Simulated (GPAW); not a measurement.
**Ti2CS2 MXene monolayer: simulated STM images**

Aim: Tersoff-Hamann images of Ti2CS2 MXene monolayer at several biases.

Program: GPAW 26.7.0. Level of theory: GPAW, PAW setups; layer in a repeated cell with vacuum, relaxation of atoms and in-plane cell, in the first sound run; inputs show where later runs differ. Results are calculated unless marked as measured.

### Step 1. Set-up

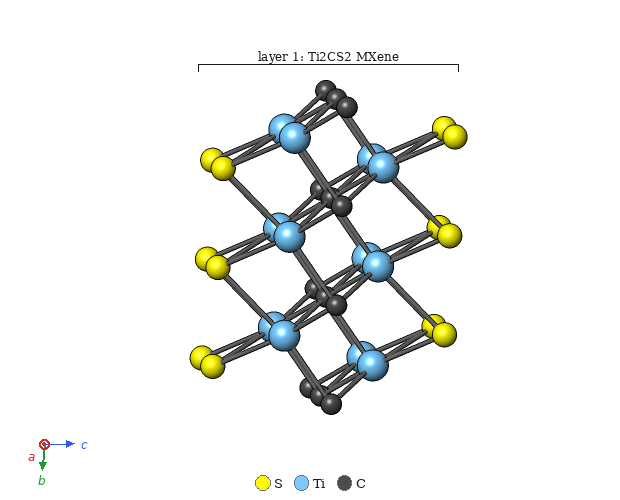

The starting structure, seen from the side, with the c axis across the page (sulfur yellow, titanium blue, carbon dark grey). 2×3×1 cells are drawn. Some periodic images of atoms are drawn too.

The cell holds 5 atoms: 2 S, 2 Ti and 1 C. Cell: a = 3.100 Å, b = 3.100 Å, c = 19.909 Å, α = 90.0°, β = 90.0°, γ = 120.0°. Vacuum lies along c.

### Step 2. Relaxing the atoms

The atoms are relaxed first, since the surface dipole, and with it the work function, follows the positions of the outer layers.

Input file run.py:

```python
import json
import numpy as np
from ase import Atoms
from ase.filters import FrechetCellFilter
from ase.optimize import BFGS
from gpaw import GPAW, PW

slab = Atoms(
    ['S', 'Ti', 'C', 'Ti', 'S'],
    positions=[
        [-0.00000, 1.78992, 7.00000],
        [1.55012, 0.89496, 8.73097],
        [0.00000, 0.00000, 9.95425],
        [-0.00000, 1.78992, 11.17752],
        [1.55012, 0.89496, 12.90849]],
    cell=[[3.10024, 0.0, 0.0], [-1.55012, 2.68489, 0.0], [0.0, 0.0, 19.9085]],
    pbc=[True, True, True])

slab.calc = GPAW(mode=PW(600), xc='PBE', kpts={'size': (12, 12, 1), 'gamma': True},
                 occupations={'name': 'fermi-dirac', 'width': 0.05}, nbands='160%',
                 convergence={'density': 1e-05}, maxiter=200,
                 symmetry={'tolerance': 1e-3}, txt='slab.txt')
result = {}
# The in-plane cell is free; stress needs a cell that repeats along all three vectors
path = []
opt = BFGS(FrechetCellFilter(slab, mask=[1, 1, 0, 0, 0, 1]), maxstep=0.2)
opt.attach(lambda: path.append((slab.get_potential_energy(), slab.positions.tolist(), slab.get_forces().tolist())))
result['relaxed'] = bool(opt.run(fmax=0.02, steps=45))
result['path'] = path
result['cell'] = slab.cell.tolist()
print('in-plane lattice', slab.cell.cellpar().round(4)[[0, 1, 5]])
energy = slab.get_potential_energy()
fermi = slab.calc.get_fermi_level()
v = slab.calc.get_electrostatic_potential().mean((0, 1)) - fermi
n = slab.calc.get_pseudo_density().mean((0, 1))
L = slab.cell[2, 2]
z = np.arange(len(v)) * L / len(v)
low, high = slab.positions[:, 2].min(), slab.positions[:, 2].max()
below, above = np.interp([low - 4.8, high + 4.8], z, v)
slopes = [np.interp(x, z, np.gradient(v, z)) for x in (low - 4.8, high + 4.8)]
eps = np.array([[slab.calc.get_eigenvalues(k, s) for k in range(len(slab.calc.get_ibz_k_points()))]
                for s in range(slab.calc.get_number_of_spins())]) - fermi
top, bottom = eps[eps < 0].max(), eps[eps > 0].min()
dipole = slab.get_dipole_moment()[2]
print(f'energy {energy:.4f} eV, Fermi level {fermi:.4f} eV, dipole {dipole:.5f} e A')
print(f'potential 4.8 A off the faces, from the Fermi level: lower {below:.4f} eV, upper {above:.4f} eV')
print(f'slope of the potential there: lower {slopes[0]:.5f}, upper {slopes[1]:.5f} eV/A')
print(f'nearest levels on the mesh: {top:.4f} and {bottom:.4f} eV')
print('magnetic moment', round(slab.get_magnetic_moment(), 3))
result.update(energy=energy, fermi=fermi, dipole=dipole, below=below, above=above, slopes=slopes, edges=[top, bottom],
              z=z.tolist(), v=v.tolist(), n=n.tolist(), positions=slab.positions.tolist(),
              forces=slab.get_forces(apply_constraint=False).tolist(), moments=slab.get_magnetic_moments().tolist())
json.dump(result, open('result.json', 'w'))
```

On the command line:

```sh
OMP_NUM_THREADS=1 OPENBLAS_NUM_THREADS=1 python run.py
```

The log of the run:

```text
Step          Energy          fmax
BFGS:    0      -35.637486        1.356703
BFGS:    1      -35.717695        1.119442
BFGS:    2      -35.833808        0.778742
BFGS:    3      -35.856092        0.637998
BFGS:    4      -35.974450        0.130411
BFGS:    5      -35.976236        0.056143
BFGS:    6      -35.976674        0.046536
BFGS:    7      -35.977394        0.040041
BFGS:    8      -35.977763        0.018902
in-plane lattice [  3.1973   3.1973 120.    ]
energy -35.9748 eV, Fermi level -0.5057 eV, dipole -0.00012 e A
potential 4.8 A off the faces, from the Fermi level: lower 6.1590 eV, upper 6.1596 eV
slope of the potential there: lower -0.00015, upper -0.00011 eV/A
nearest levels on the mesh: -0.0895 and 0.1144 eV
magnetic moment 0.0
```

The job ended after 9.5 min (1 thread of Arm Neoverse V2, shared host; peak memory 0.39 GiB).

This step gave:

- dipole along the normal: -1.23e-4 e·Å
- levels nearest the Fermi level on the mesh: -0.08955, 0.1144 eV from the Fermi level

The electrostatic potential energy of an electron (without an applied field's), less the Fermi level, planar mean oscillates, so the rows of the table below give means over windows of 1.49 Å about each position, cut where the curve ends. Its maxima inside the range that stand out by 2 % of the span (Å: eV): 8.0: -4.35, 9.5: -5.63, 10.5: -5.63, 11.9: -4.35. Its minima: 7.2: -17.9, 8.7: -16.1, 10.0: -10.4, 11.2: -16.1, 12.7: -17.9.

The electrostatic potential energy of an electron (without an applied field's), less the Fermi level, planar mean by z; means over each step:

```tsv
z (Å)	electrostatic potential energy of an electron (without an applied field's), less the Fermi level, planar mean (eV)
0.74	6.16
2.23	6.16
3.72	6.16
5.21	5.95
6.70	-5.55
8.19	-9.78
9.68	-8.21
11.17	-10.5
12.66	-9.30
14.15	4.99
15.64	6.15
17.13	6.16
18.62	6.16
```

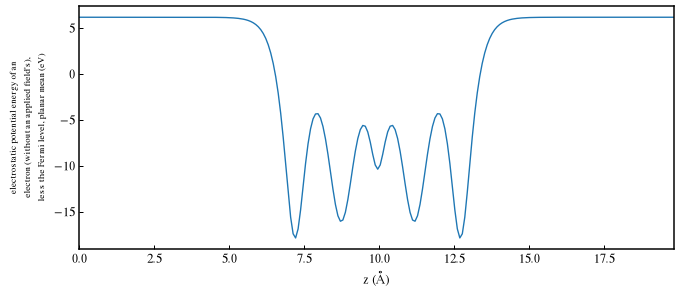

Electrostatic potential energy of an electron (without an applied field's), less the Fermi level, planar mean, plotted against z.

The pseudo valence density, planar mean by z:

```tsv
z (Å)	pseudo valence density, planar mean (e/Å³)
4	1.1e-4
6	0.0659
8	0.446
10	0.496
12	0.434
14	0.0500
16	8.5e-5
```

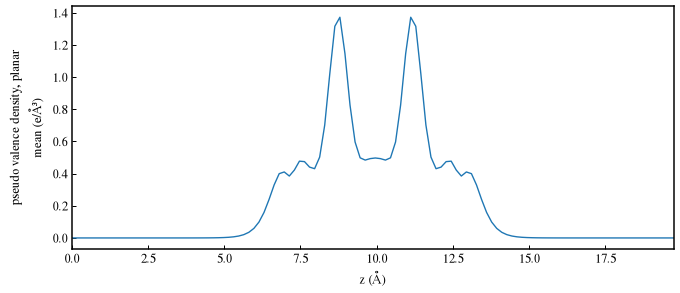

Pseudo valence density, planar mean, plotted against z.

The relaxation lowered the energy of the cell by 0.346 eV (energies extrapolated to zero smearing; the optimiser's log prints free energies). The largest force left on a free atom is 0.019 eV/Å.

### Step 3. Plane waves, PBE

The work function is the vacuum plateau of the electrostatic potential less the Fermi level; a dipole layer lets the two faces have plateaus of their own.

This step: GPAW, PAW setups; slab in vacuum (GPAW 26.7.0).

The cell differs from the one that the last finished run ended in (c 19.909 → 19.525 Å).

Input file run.py:

```python
import json
import numpy as np
from ase import Atoms
from ase.dft.stm import STM
from gpaw import GPAW, PW

slab = Atoms(
    ['S', 'Ti', 'C', 'Ti', 'S'],
    positions=[
        [-0.00000, 1.84597, 7.00000],
        [1.59866, 0.92298, 8.54444],
        [0.00000, 0.00000, 9.76272],
        [-0.00000, 1.84597, 10.98098],
        [1.59866, 0.92298, 12.52542]],
    cell=[[3.19732, -0.0, 0.0], [-1.59866, 2.76896, 0.0], [0.0, 0.0, 19.5254]],
    pbc=[True, True, False])

slab.calc = GPAW(mode=PW(500), xc='PBE', kpts={'size': (12, 12, 1), 'gamma': True},
                 occupations={'name': 'fermi-dirac', 'width': 0.05}, nbands='160%',
                 convergence={'density': 1e-05}, maxiter=200,
                 poissonsolver={'dipolelayer': 'xy'},
                 symmetry={'tolerance': 1e-3}, txt='slab.txt')
result = {}
energy = slab.get_potential_energy()
fermi = slab.calc.get_fermi_level()
v = slab.calc.get_electrostatic_potential().mean((0, 1)) - fermi
n = slab.calc.get_pseudo_density().mean((0, 1))
L = slab.cell[2, 2]
z = np.arange(len(v)) * L / len(v)
low, high = slab.positions[:, 2].min(), slab.positions[:, 2].max()
below, above = np.interp([low - 4.8, high + 4.8], z, v)
slopes = [np.interp(x, z, np.gradient(v, z)) for x in (low - 4.8, high + 4.8)]
eps = np.array([[slab.calc.get_eigenvalues(k, s) for k in range(len(slab.calc.get_ibz_k_points()))]
                for s in range(slab.calc.get_number_of_spins())]) - fermi
top, bottom = eps[eps < 0].max(), eps[eps > 0].min()
dipole = slab.get_dipole_moment()[2]
print(f'energy {energy:.4f} eV, Fermi level {fermi:.4f} eV, dipole {dipole:.5f} e A')
print(f'potential 4.8 A off the faces, from the Fermi level: lower {below:.4f} eV, upper {above:.4f} eV')
print(f'slope of the potential there: lower {slopes[0]:.5f}, upper {slopes[1]:.5f} eV/A')
print(f'nearest levels on the mesh: {top:.4f} and {bottom:.4f} eV')
print('magnetic moment', round(slab.get_magnetic_moment(), 3))
result.update(energy=energy, fermi=fermi, dipole=dipole, below=below, above=above, slopes=slopes, edges=[top, bottom],
              z=z.tolist(), v=v.tolist(), n=n.tolist(), positions=slab.positions.tolist(),
              forces=slab.get_forces(apply_constraint=False).tolist(), moments=slab.get_magnetic_moments().tolist())

# Images need the states of the whole zone, up to time reversal
slab.calc = slab.calc.fixed_density(symmetry={'point_group': False}, txt='states.txt', nbands='250%',
                                    convergence={'bands': 'CBM+1.8'})
stm = STM(slab)
result['stm'] = []
for bias in [-2.0, -1.0, 1.5]:
    height = high + 3.0
    current = stm.get_averaged_current(bias, height)
    x, y, h = stm.scan(bias, current)
    i, f = divmod(height / L * stm.ldos.shape[2], 1)
    I = abs((1 - f) * stm.ldos[:, :, int(i)] + f * stm.ldos[:, :, int(i) + 1])
    print(f'bias {bias} V: mean current at 3.0 A {current:.4e}, corrugation {np.ptp(h):.4f} A')
    result['stm'].append(dict(bias=bias, current=current, h=(h - high).tolist(), I=I.tolist()))
json.dump(result, open('result.json', 'w'))
```

The log of the run:

```text
energy -35.9198 eV, Fermi level -0.3950 eV, dipole 0.00034 e A
potential 4.8 A off the faces, from the Fermi level: lower 6.1633 eV, upper 6.1565 eV
slope of the potential there: lower -0.00004, upper 0.00004 eV/A
nearest levels on the mesh: -0.0895 and 0.1143 eV
magnetic moment 0.0
bias -2.0 V: mean current at 3.0 A 5.9250e-05, corrugation 0.3995 A
bias -1.0 V: mean current at 3.0 A 2.4665e-05, corrugation 0.2878 A
bias 1.5 V: mean current at 3.0 A 2.6378e-05, corrugation 0.3252 A
```

Elapsed: 4.6 min, on 1 thread; peak memory 0.64 GiB.

Numbers from this step:

```
dipole along the normal                    : 3.45e-4 e·Å
levels nearest the Fermi level on the mesh : -0.08952, 0.1143 eV from the Fermi level
upper work function                        : 6.156 eV
lower work function                        : 6.163 eV
corrugation -2                             : 0.3995 Å
corrugation -1                             : 0.2878 Å
corrugation 1.5                            : 0.3252 Å
```

The electrostatic potential energy of an electron (without an applied field's), less the Fermi level, planar mean oscillates, so the rows of the table below give means over windows of 1.58 Å about each position, cut where the curve ends. Its maxima inside the range that stand out by 2 % of the span (Å: eV): 7.7: -4.31, 9.3: -5.59, 10.2: -5.60, 11.8: -4.31. Its minima: 7.0: -17.8, 8.6: -16.1, 9.8: -10.4, 11.0: -16.1, 12.6: -17.8.

Electrostatic potential energy of an electron (without an applied field's), less the Fermi level, planar mean against z; means over each step:

```tsv
z (Å)	electrostatic potential energy of an electron (without an applied field's), less the Fermi level, planar mean (eV)
0.79	6.16
2.37	6.16
3.95	6.16
5.53	5.01
7.11	-9.09
8.69	-10.3
10.27	-9.77
11.85	-10.3
13.43	0.271
15.01	6.11
16.59	6.16
18.17	6.16
```

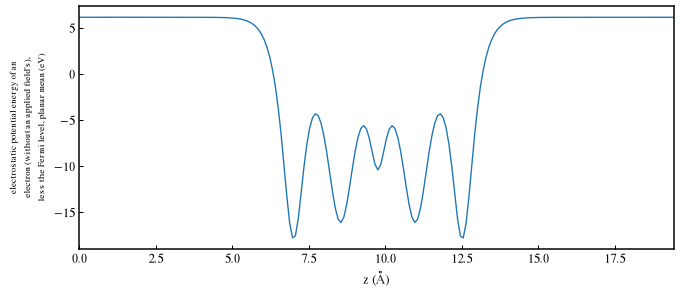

Electrostatic potential energy of an electron (without an applied field's), less the Fermi level, planar mean against z.

Table of pseudo valence density, planar mean by z:

```tsv
z (Å)	pseudo valence density, planar mean (e/Å³)
3	9.3e-6
4	2.1e-4
5	0.00484
6	0.118
7	0.401
8	0.563
9	0.738
10	0.489
11	1.36
12	0.457
13	0.366
14	0.0271
15	0.00109
16	4.6e-5
```

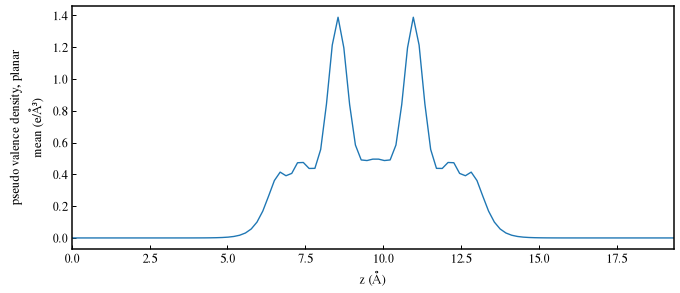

Pseudo valence density, planar mean, plotted against z.

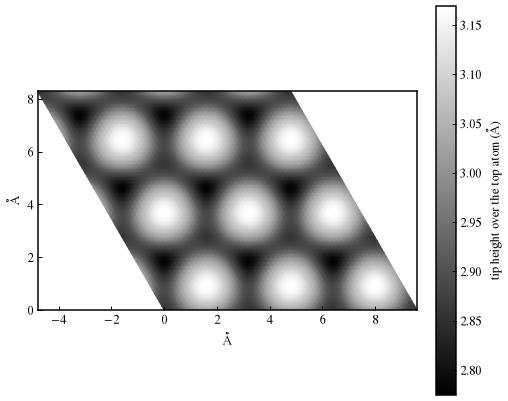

Tip height over the top atom over a1 and a2. Sample bias -2 V, constant current at the mean current 3.0 Å over the top atom. The cell is repeated, with its origin at the lower left corner.

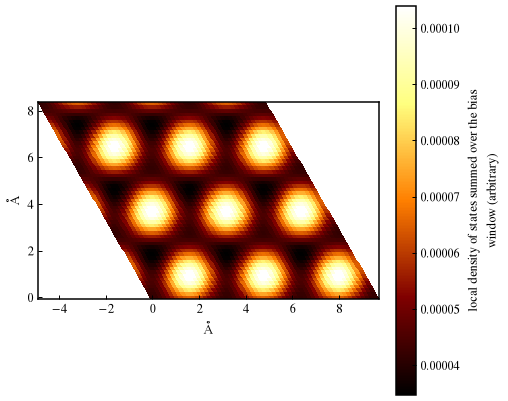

Local density of states summed over the bias window over a1 and a2. Sample bias -2 V, constant height 3.0 Å over the top atom. The cell is repeated, with its origin at the lower left corner.

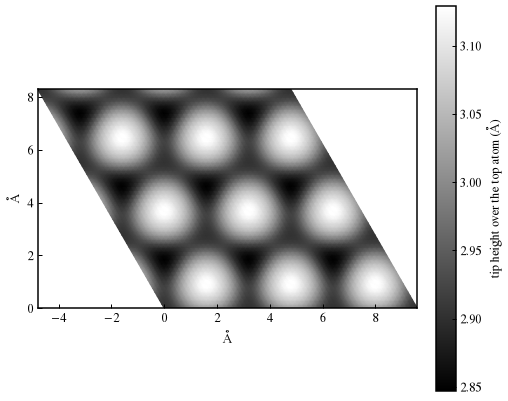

Tip height over the top atom over a1 and a2. Sample bias -1 V, constant current at the mean current 3.0 Å over the top atom. The cell is repeated, with its origin at the lower left corner.

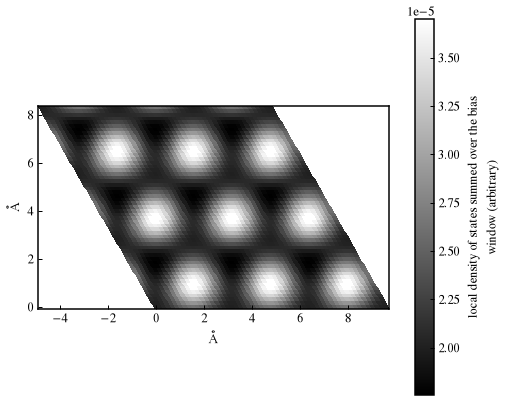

Local density of states summed over the bias window over a1 and a2. Sample bias -1 V, constant height 3.0 Å over the top atom. The cell is repeated, with its origin at the lower left corner.

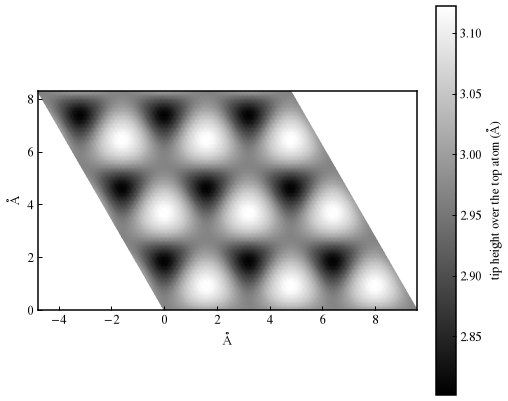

Tip height over the top atom over a1 and a2. Sample bias 1.5 V, constant current at the mean current 3.0 Å over the top atom. The cell is repeated, with its origin at the lower left corner.

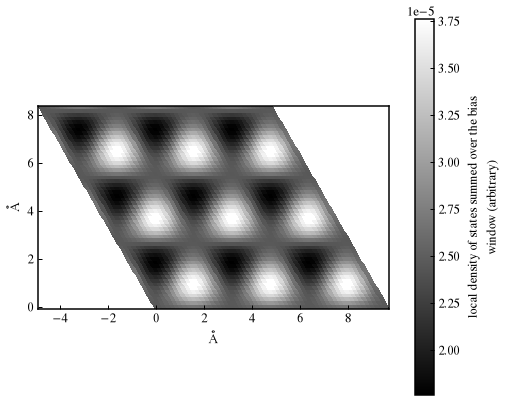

Local density of states summed over the bias window over a1 and a2. Sample bias 1.5 V, constant height 3.0 Å over the top atom. The cell is repeated, with its origin at the lower left corner.

The potential is flat to 4.4e-5 eV/Å where it is read, so the vacuum is wide enough.

### Step 4. Results

* work function, upper and lower face: 6.156 and 6.163 eV
* dipole along the normal: 3.4e-4 e Å
* corrugation at -2 V: 0.400 Å
* corrugation at -1 V: 0.288 Å
* corrugation at 1.5 V: 0.325 Å

**Reading.** The corrugation at constant current is largest at -2 V, where the tip height varies by 0.40 Å over the cell. Negative sample bias images filled states, positive bias empty ones. The images are of Tersoff-Hamann type: an s-wave tip, no tip-sample forces, heights closer than in a microscope. The starting lattice was a guess from atomic radii; the relaxation moved it by 3 %. The small printed dipole stands for a step of -7.1 meV from the lower to the upper face, and the probes find -6.9 meV; values this small are near the numerical noise of both. The runs had no spin polarisation, so a magnetic state, which thin layers of d-metal atoms can have, wasn't tested. The layer's cell and atoms come from the relaxation; spin-orbit coupling and temperature are left out.

[Logs are printed without paths, hosts, clocks, repeated set-up lines and the standing remarks that a program may print on its own settings, such as how far it seeks lower states.]

[Hosts, paths, dates, database ids (printed as entryN), source tags and the programs' standing remarks are cut or masked in the printed files.]
